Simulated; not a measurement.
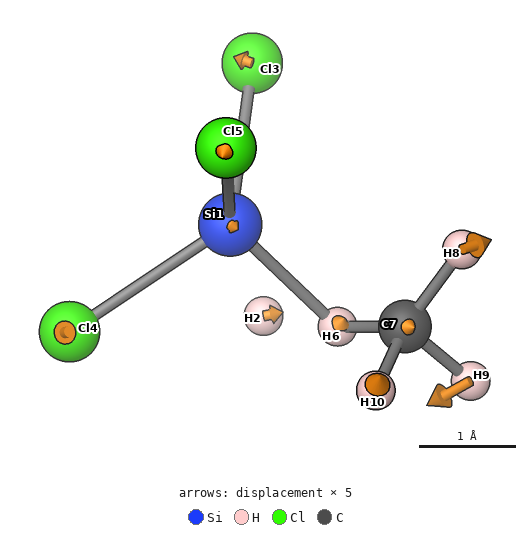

This is a constrained relaxation of CH₅Cl₃Si. The starting structure is drawn; orange arrows show the displacements, 5 times their true length. The two geometries are superimposed by the best rigid fit.

Style: ball-and-stick. Shown from a free direction.

The reaction that was planned forms Si1–C7, H2–H6 and breaks Si1–H2, H6–C7 (atoms numbered from 1 in input order).

All numbers below come from RKS PBE0-D4/def2-SVP.

The input:
```yaml
crystal:
  periodic: [false, false, false]
  atoms:
    - {symbol: Si, position_ang: [-0.550900, 0.815800, -0.010800]}
    - {symbol: H, position_ang: [-1.687800, -0.808900, -0.474100]}
    - {symbol: Cl, position_ang: [-1.008500, 1.430000, -1.876300]}
    - {symbol: Cl, position_ang: [-1.772400, 0.971500, 1.586600]}
    - {symbol: Cl, position_ang: [0.885300, 2.225800, 0.498800]}
    - {symbol: H, position_ang: [-0.460200, -0.901000, -0.229100]}
    - {symbol: C, position_ang: [0.888500, -0.781400, 0.088600]}
    - {symbol: H, position_ang: [1.678400, -0.360700, -0.522600]}
    - {symbol: H, position_ang: [0.837400, -1.840300, -0.190200]}
    - {symbol: H, position_ang: [1.190200, -0.750900, 1.129000]}
basis:
  gaussian: {orbitals: def2-SVP}
hamiltonian: {xc: pbe0, dispersion: d4}
relax: {f_tol: 0.04, max_steps: 150, escape_saddle: false, constraints: [{distance: [0, 6]}, {distance: [1, 5]}, {distance: [0, 1]}, {distance: [5, 6]}]}
```

Command:
```bash
dft run in.yaml --threads 8 --pin off --events-out ev --progress --plain --max-ram 19148MiB
```

Question: Atoms of which element are displaced furthest, and by how much?

Answer: Hydrogen: up to 0.12 Å, against 0.07 Å for chlorine.

Question: Describe the change and its energy.

Answer: Over 3 geometry steps the energy falls by 6.89 kJ/mol. Largest force component left free by the constraints: 0.59 eV/Å at the start, 0.035 eV/Å at the end. The largest move after the best rigid fit is that of H9, 0.12 Å. Largest moves by element: H 0.12 Å, Cl 0.07 Å, C 0.03 Å, Si 0.03 Å. Near-neighbour distances that change, for instance: Si1–Cl3 2.017 → 2.047 Å, Si1–H6 1.733 → 1.704 Å, C7–H10 1.084 → 1.099 Å, Si1–Cl5 2.076 → 2.090 Å. Bond angles that change, for instance: H6–C7–H9 79.3° → 73.4°, H6–C7–H8 127.7° → 123.5°, Cl3–Si1–Cl4 124.9° → 121.2°. Cost: 16 s on 8 threads of Intel Xeon @ 2.50GHz, with other jobs on the host.
